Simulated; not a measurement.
# GeF and GeCl: how the bands change down the column

GeF and GeCl in single layers of one structure, both computed with PBEsol. They differ in one element alone, F and Cl, which stand in one column of the periodic table. Each panel has its zero at its own valence-band top.

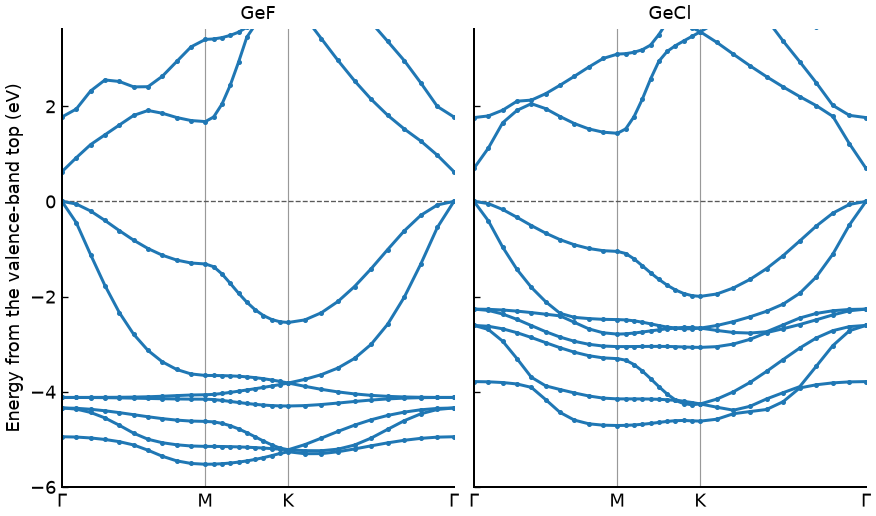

| compound | a (Å) | gap on the path (eV) | kind | valence top | conduction bottom |
| --- | --- | --- | --- | --- | --- |
| GeF | 4.00 | 0.62 | direct | Γ | Γ |
| GeCl | 4.00 | 0.69 | direct | Γ | Γ |

From GeF to GeCl the gap rises, from 0.62 to 0.69 eV. Both gaps are direct on this path. Spin–orbit coupling is left out, which matters most for the heaviest of them.

Measured cost of the runs behind these results (SCF and bands, PBEsol, 4 atoms, k-mesh 6×6×1, cutoff 420 eV), on shared hosts:

| formula | hardware | wall time |
| --- | --- | --- |
| GeF | 4 threads of Arm Neoverse V2 | 3.8 s |
| GeCl | 8 threads of Arm Neoverse V1 | 2.6 s |
